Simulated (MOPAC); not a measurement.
**Energy and gradient calculation of C6H16Sn (part 1 of 2)**

The run: energy and gradient calculation of C6H16Sn (SnHMe2(nBu)), SMILES [H][Sn]([CH3])([CH3])[CH2]CCC. Method and program: PM3, closed shell (MOPAC 23.2.5).

The geometry comes from this level: GFN2-xTB.

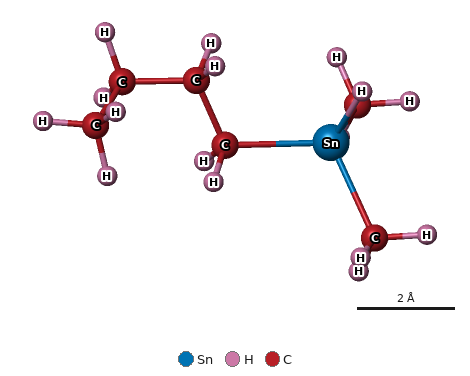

Fig. 1: The input geometry (ball-and-stick view, seen at a tilt). Sticks mark near contacts. Bond lengths as drawn: C–C 1.52 to 1.53 Å, C–H 1.08 to 1.09 Å, C–Sn 2.19 to 2.20 Å and H–Sn 1.70 Å.

**Input file (job.mop)**
```
PM3 BONDS GRADIENTS DISP 1SCF AUX(PRECISION=6) THREADS=1
C6H16Sn charge 0

Sn 0.995110 1 1.482510 1 0.342670 1
H 1.016800 1 1.520510 1 2.041310 1
C 3.065840 1 1.548880 1 -0.353080 1
H 3.571870 1 2.418300 1 0.048170 1
H 3.094380 1 1.603360 1 -1.435500 1
H 3.603360 1 0.662570 1 -0.037950 1
C -0.086620 1 3.252090 1 -0.345250 1
H -1.111850 1 3.239760 1 0.005220 1
H -0.093190 1 3.280310 1 -1.429430 1
H 0.390030 1 4.153960 1 0.019110 1
C -0.021280 1 -0.356780 1 -0.300080 1
C -1.173180 1 -0.752900 1 0.604500 1
C -1.941860 1 -1.967120 1 0.080780 1
C -1.118000 1 -3.249030 1 0.083850 1
H -0.385810 1 -0.199810 1 -1.315110 1
H 0.716930 1 -1.154100 1 -0.340670 1
H -0.795080 1 -0.971940 1 1.604330 1
H -1.870620 1 0.082420 1 0.695310 1
H -2.823100 1 -2.112570 1 0.710340 1
H -2.290720 1 -1.761610 1 -0.934090 1
H -1.736540 1 -4.095020 1 -0.207690 1
H -0.287590 1 -3.182390 1 -0.614190 1
H -0.718880 1 -3.441400 1 1.077460 1
```

Launch command:
```bash
mopac job.mop
```

**Output**
```
MOPAC v23.2.5
PM3 CALCULATION RESULTS

 *  PM3        - The PM3 Hamiltonian to be used
 *  1SCF       - DO 1 SCF AND THEN STOP
 *  THREADS=1  - MULTI-THREADING NOT USED
 *  AUX        - OUTPUT AUXILIARY INFORMATION
 *  GRADIENTS  - ALL GRADIENTS TO BE PRINTED
 *  DISP       - PRINT DISPERSION AND HYDROGEN BOND ENERGIES
 *  BONDS      - FINAL BOND-ORDER MATRIX TO BE PRINTED
PM3 BONDS GRADIENTS DISP 1SCF AUX(PRECISION=6) THREADS=1
 C6H16Sn charge 0

   ATOM   CHEMICAL          X               Y               Z
  NUMBER   SYMBOL      (ANGSTROMS)     (ANGSTROMS)     (ANGSTROMS)

     1      Sn          0.99511000  *   1.48251000  *   0.34267000  *
     2       H          1.01680000  *   1.52051000  *   2.04131000  *
     3       C          3.06584000  *   1.54888000  *  -0.35308000  *
     4       H          3.57187000  *   2.41830000  *   0.04817000  *
     5       H          3.09438000  *   1.60336000  *  -1.43550000  *
     6       H          3.60336000  *   0.66257000  *  -0.03795000  *
     7       C         -0.08662000  *   3.25209000  *  -0.34525000  *
     8       H         -1.11185000  *   3.23976000  *   0.00522000  *
     9       H         -0.09319000  *   3.28031000  *  -1.42943000  *
    10       H          0.39003000  *   4.15396000  *   0.01911000  *
    11       C         -0.02128000  *  -0.35678000  *  -0.30008000  *
    12       C         -1.17318000  *  -0.75290000  *   0.60450000  *
    13       C         -1.94186000  *  -1.96712000  *   0.08078000  *
    14       C         -1.11800000  *  -3.24903000  *   0.08385000  *
    15       H         -0.38581000  *  -0.19981000  *  -1.31511000  *
    16       H          0.71693000  *  -1.15410000  *  -0.34067000  *
    17       H         -0.79508000  *  -0.97194000  *   1.60433000  *
    18       H         -1.87062000  *   0.08242000  *   0.69531000  *
    19       H         -2.82310000  *  -2.11257000  *   0.71034000  *
    20       H         -2.29072000  *  -1.76161000  *  -0.93409000  *
    21       H         -1.73654000  *  -4.09502000  *  -0.20769000  *
    22       H         -0.28759000  *  -3.18239000  *  -0.61419000  *
    23       H         -0.71888000  *  -3.44140000  *   1.07746000  *

          CARTESIAN COORDINATES

    NO.       ATOM           X           Y           Z

     1        Sn          0.9951      1.4825      0.3427
     2         H          1.0168      1.5205      2.0413
     3         C          3.0658      1.5489     -0.3531
     4         H          3.5719      2.4183      0.0482
     5         H          3.0944      1.6034     -1.4355
     6         H          3.6034      0.6626     -0.0379
     7         C         -0.0866      3.2521     -0.3453
     8         H         -1.1119      3.2398      0.0052
     9         H         -0.0932      3.2803     -1.4294
    10         H          0.3900      4.1540      0.0191
    11         C         -0.0213     -0.3568     -0.3001
    12         C         -1.1732     -0.7529      0.6045
    13         C         -1.9419     -1.9671      0.0808
    14         C         -1.1180     -3.2490      0.0838
    15         H         -0.3858     -0.1998     -1.3151
    16         H          0.7169     -1.1541     -0.3407
    17         H         -0.7951     -0.9719      1.6043
    18         H         -1.8706      0.0824      0.6953
    19         H         -2.8231     -2.1126      0.7103
    20         H         -2.2907     -1.7616     -0.9341
    21         H         -1.7365     -4.0950     -0.2077
    22         H         -0.2876     -3.1824     -0.6142
    23         H         -0.7189     -3.4414      1.0775

           Empirical Formula: C6 H16 Sn  =    23 atoms

      MOLECULAR POINT GROUP   :   C1

      RHF CALCULATION, NO. OF DOUBLY OCCUPIED LEVELS = 22

 -------------------------------------------------------------------------------
 PM3 BONDS GRADIENTS DISP 1SCF AUX(PRECISION=6) THREADS=1
 C6H16Sn charge 0

     1SCF WAS SPECIFIED, SO BFGS WAS NOT USED
     SCF FIELD WAS ACHIEVED

                              PM3 CALCULATION

          FINAL HEAT OF FORMATION =        -11.48673 KCAL/MOL =     -48.06047 KJ/MOL

          TOTAL ENERGY            =     -23975.63816 KCAL/MOL = ELECTRONIC ENERGY + CORE-CORE REPULSION
          ENERGY OF ATOMS         =      23964.15144 KCAL/MOL
                              SUM =        -11.48673 KCAL/MOL
          DISPERSION ENERGY       =          0.00000 KCAL/MOL
                              SUM =        -11.48673 KCAL/MOL = FINAL HEAT OF FORMATION

          TOTAL ENERGY            =      -1039.68207 EV
          ELECTRONIC ENERGY       =      -4985.20369 EV
          CORE-CORE REPULSION     =       3945.52162 EV
          COSMO AREA              =        195.74 SQUARE ANGSTROMS
          COSMO VOLUME            =        198.18 CUBIC ANGSTROMS

          GRADIENT NORM           =         51.39822          =       10.71727 PER ATOM
          IONIZATION POTENTIAL    =         10.508842 EV
          HOMO LUMO ENERGIES (EV) =        -10.509 -0.074
          NO. OF FILLED LEVELS    =         22
          MOLECULAR WEIGHT        =        206.8824         POINT GROUP:  C1

          MOLECULAR DIMENSIONS (Angstroms)

            Atom       Atom       Distance
            H    21    H    10     8.52170
            H    19    H     6     5.59704
            H     2    H     9     3.69888

          SCF CALCULATIONS        =          1

          WALL-CLOCK TIME         =      0.027 SECONDS
          COMPUTATION TIME        =      0.024 SECONDS

          LARGEST ATOMIC GRADIENTS

          Atom     Label                     Cartesian Gradients           Cartesian Coordinates       |Gradient|
                                           X          Y          Z        X          Y          Z

            12       C                 -11.646      3.916     15.805   -1.17318   -0.75290    0.60450     20.020
            13       C                 -18.667      2.752     -3.780   -1.94186   -1.96712    0.08078     19.244
            14       C                  10.732    -15.662     -1.583   -1.11800   -3.24903    0.08385     19.052
            11       C                  14.543      2.539     -6.879   -0.02128   -0.35678   -0.30008     16.286
            17       H                  -3.569      1.366    -12.405   -0.79508   -0.97194    1.60433     12.980
            18       H                   7.167     -9.426     -2.380   -1.87062    0.08242    0.69531     12.078
            20       H                   5.610     -1.432      9.675   -2.29072   -1.76161   -0.93409     11.275
            19       H                  10.136      1.074     -4.466   -2.82310   -2.11257    0.71034     11.129
            16       H                  -9.715      4.414     -0.156    0.71693   -1.15410   -0.34067     10.672
            22       H                  -7.474      0.879      4.898   -0.28759   -3.18239   -0.61419      8.979

       FINAL  POINT  AND  DERIVATIVES

   PARAMETER     ATOM    TYPE            VALUE        GRADIENT
      1          1 Sn    CARTESIAN X     0.995110     -0.084748  KCAL/ANGSTROM
      2          1 Sn    CARTESIAN Y     1.482510     -3.121673  KCAL/ANGSTROM
      3          1 Sn    CARTESIAN Z     0.342670     -2.051488  KCAL/ANGSTROM
      4          2  H    CARTESIAN X     1.016800     -0.077006  KCAL/ANGSTROM
      5          2  H    CARTESIAN Y     1.520510      0.208934  KCAL/ANGSTROM
      6          2  H    CARTESIAN Z     2.041310     -0.119343  KCAL/ANGSTROM
      7          3  C    CARTESIAN X     3.065840      5.269879  KCAL/ANGSTROM
      8          3  C    CARTESIAN Y     1.548880      1.077757  KCAL/ANGSTROM
      9          3  C    CARTESIAN Z    -0.353080      1.670721  KCAL/ANGSTROM
     10          4  H    CARTESIAN X     3.571870      0.035408  KCAL/ANGSTROM
     11          4  H    CARTESIAN Y     2.418300     -5.380475  KCAL/ANGSTROM
     12          4  H    CARTESIAN Z     0.048170     -3.612521  KCAL/ANGSTROM
     13          5  H    CARTESIAN X     3.094380      1.894700  KCAL/ANGSTROM
     14          5  H    CARTESIAN Y     1.603360     -0.103656  KCAL/ANGSTROM
     15          5  H    CARTESIAN Z    -1.435500      4.833506  KCAL/ANGSTROM
     16          6  H    CARTESIAN X     3.603360     -0.128499  KCAL/ANGSTROM
     17          6  H    CARTESIAN Y     0.662570      5.395927  KCAL/ANGSTROM
     18          6  H    CARTESIAN Z    -0.037950     -2.781034  KCAL/ANGSTROM
     19          7  C    CARTESIAN X    -0.086620     -2.398636  KCAL/ANGSTROM
     20          7  C    CARTESIAN Y     3.252090      4.229116  KCAL/ANGSTROM
     21          7  C    CARTESIAN Z    -0.345250      1.934237  KCAL/ANGSTROM
     22          8  H    CARTESIAN X    -1.111850      4.315380  KCAL/ANGSTROM
     23          8  H    CARTESIAN Y     3.239760      2.981521  KCAL/ANGSTROM
     24          8  H    CARTESIAN Z     0.005220     -3.103953  KCAL/ANGSTROM
     25          9  H    CARTESIAN X    -0.093190     -0.806660  KCAL/ANGSTROM
     26          9  H    CARTESIAN Y     3.280310      1.472738  KCAL/ANGSTROM
     27          9  H    CARTESIAN Z    -1.429430      4.608047  KCAL/ANGSTROM
     28         10  H    CARTESIAN X     0.390030     -4.471284  KCAL/ANGSTROM
     29         10  H    CARTESIAN Y     4.153960     -2.914581  KCAL/ANGSTROM
     30         10  H    CARTESIAN Z     0.019110     -3.280265  KCAL/ANGSTROM
     31         11  C    CARTESIAN X    -0.021280     14.542683  KCAL/ANGSTROM
     32         11  C    CARTESIAN Y    -0.356780      2.538521  KCAL/ANGSTROM
     33         11  C    CARTESIAN Z    -0.300080     -6.878585  KCAL/ANGSTROM
     34         12  C    CARTESIAN X    -1.173180    -11.646187  KCAL/ANGSTROM
     35         12  C    CARTESIAN Y    -0.752900      3.916047  KCAL/ANGSTROM
     36         12  C    CARTESIAN Z     0.604500     15.805427  KCAL/ANGSTROM
     37         13  C    CARTESIAN X    -1.941860    -18.666913  KCAL/ANGSTROM
     38         13  C    CARTESIAN Y    -1.967120      2.751996  KCAL/ANGSTROM
     39         13  C    CARTESIAN Z     0.080780     -3.779912  KCAL/ANGSTROM
     40         14  C    CARTESIAN X    -1.118000     10.731541  KCAL/ANGSTROM
     41         14  C    CARTESIAN Y    -3.249030    -15.661873  KCAL/ANGSTROM
     42         14  C    CARTESIAN Z     0.083850     -1.582888  KCAL/ANGSTROM
     43         15  H    CARTESIAN X    -0.385810      0.210872  KCAL/ANGSTROM
     44         15  H    CARTESIAN Y    -0.199810     -4.326127  KCAL/ANGSTROM
     45         15  H    CARTESIAN Z    -1.315110      7.667390  KCAL/ANGSTROM
     46         16  H    CARTESIAN X     0.716930     -9.715073  KCAL/ANGSTROM
     47         16  H    CARTESIAN Y    -1.154100      4.413595  KCAL/ANGSTROM
     48         16  H    CARTESIAN Z    -0.340670     -0.156217  KCAL/ANGSTROM
     49         17  H    CARTESIAN X    -0.795080     -3.568574  KCAL/ANGSTROM
     50         17  H    CARTESIAN Y    -0.971940      1.366459  KCAL/ANGSTROM
     51         17  H    CARTESIAN Z     1.604330    -12.405037  KCAL/ANGSTROM
     52         18  H    CARTESIAN X    -1.870620      7.167285  KCAL/ANGSTROM
     53         18  H    CARTESIAN Y     0.082420     -9.425721  KCAL/ANGSTROM
     54         18  H    CARTESIAN Z     0.695310     -2.380318  KCAL/ANGSTROM
     55         19  H    CARTESIAN X    -2.823100     10.136407  KCAL/ANGSTROM
     56         19  H    CARTESIAN Y    -2.112570      1.074357  KCAL/ANGSTROM
     57         19  H    CARTESIAN Z     0.710340     -4.466227  KCAL/ANGSTROM
```
